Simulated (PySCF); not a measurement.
## Electronic structure of C9H7OS (SMILES CC(=S)c1cccc(C#[O+])c1) (charge +1) in real space

The calculation's input:

```
{"job": {"kind": "nmr", "xc": "PBE0", "basis": "pcSseg-1"}, "charge": 1, "multiplicity": 1}
C      2.903358     0.463289     0.050465
C      1.829345    -0.434955    -0.430814
S      2.138496    -1.744491    -1.357071
C      0.426125    -0.116293    -0.134063
C     -0.009016     1.204972     0.045775
C     -1.362013     1.499884     0.190449
C     -2.303802     0.501014     0.238718
C     -1.872884    -0.852011     0.119904
C     -2.774043    -1.864137     0.179544
O     -3.528798    -2.704689     0.208502
C     -0.502097    -1.145844    -0.089686
H      2.948860     1.357212    -0.575676
H      3.868259    -0.032912    -0.019448
H      2.728463     0.783908     1.076369
H      0.707431     2.011244     0.042239
H     -1.674902     2.528299     0.286191
H     -3.350964     0.720765     0.369342
H     -0.180577    -2.168938    -0.212398
```

Launched as:

```sh
OMP_NUM_THREADS=1 python probes_run.py task.json out
```

Geometry: GFN2-xTB.

Theory: PySCF, PBE0/pcSseg-1, SCF density, gas phase, non-relativistic.

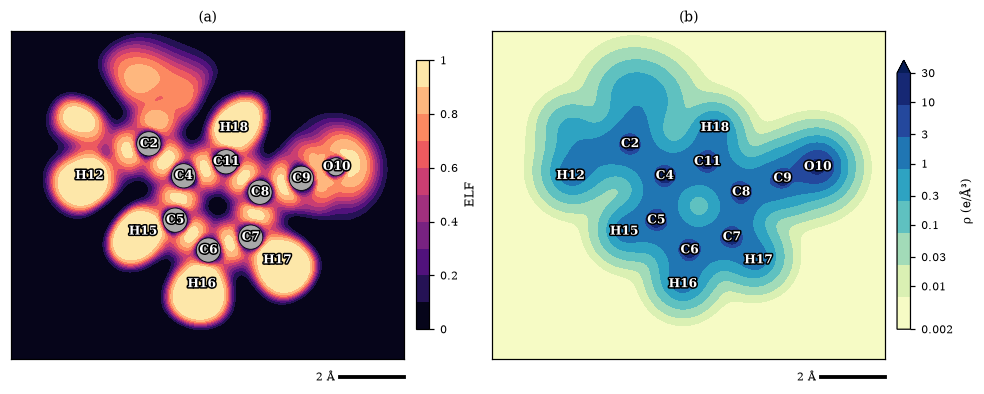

Figure 1. (a) ELF; (b) total electron density on the plane of atoms C9, C8 and C11. Grey discs cover the atomic cores in the ELF map.

> Interpret the plot.

Atoms in the plane: C, O and H. C–O (1.13 Å): ρ is about 3.9 e/Å³ halfway; the ELF peaks at about 0.85 between the atoms: a multiple bond. C–C (1.36 Å): ρ is about 2.1 e/Å³ halfway; the ELF peaks at about 0.95 between the atoms; localised, covalent bonding. C–H (1.08 Å): ρ is about 2.1 e/Å³ halfway; the ELF climbs to about 1 towards the hydrogen, as it does in any bond to H; a covalent bond by its length. C–C (1.40 Å): ρ is about 2 e/Å³ halfway; the ELF peaks at about 0.95 between the atoms: localised, covalent bonding. C–C (1.47 Å): ρ at the midpoint is about 1.8 e/Å³; the ELF peaks at about 0.95 between the atoms; localised, covalent bonding. The ELF also peaks beside O10 and S3, away from the bonds: lone-pair regions.

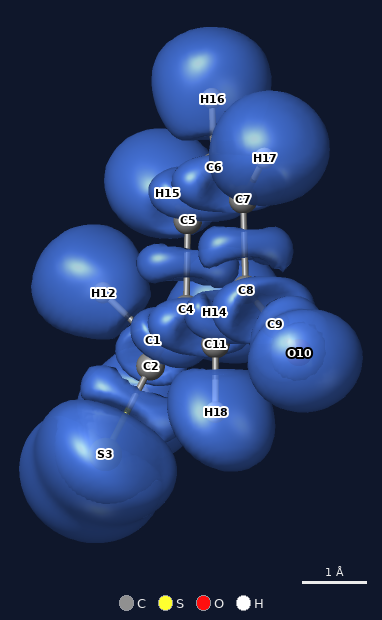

Figure 2. Isosurface of the ELF at 0.75 (blue), seen at an oblique angle. Only the valence region is drawn (cores and ρ < 0.01 e/Å³ removed).

> Where are the electrons localised?

At this value the surface marks out nine regions between bonded C–C atoms (shared pairs), one region between bonded C–S atoms (shared pairs), seven regions around hydrogen nuclei, one region on O in which the atom's valence shell and bonds are merged and one ring or bowl of non-bonding electrons around S.

The PBE0/pcSseg-1 NMR shielding run behind this (18 atoms in its input) needed 2.4 min (wall time) on one thread of AMD EPYC, with a peak memory of 1 GiB. The host was shared with other jobs.
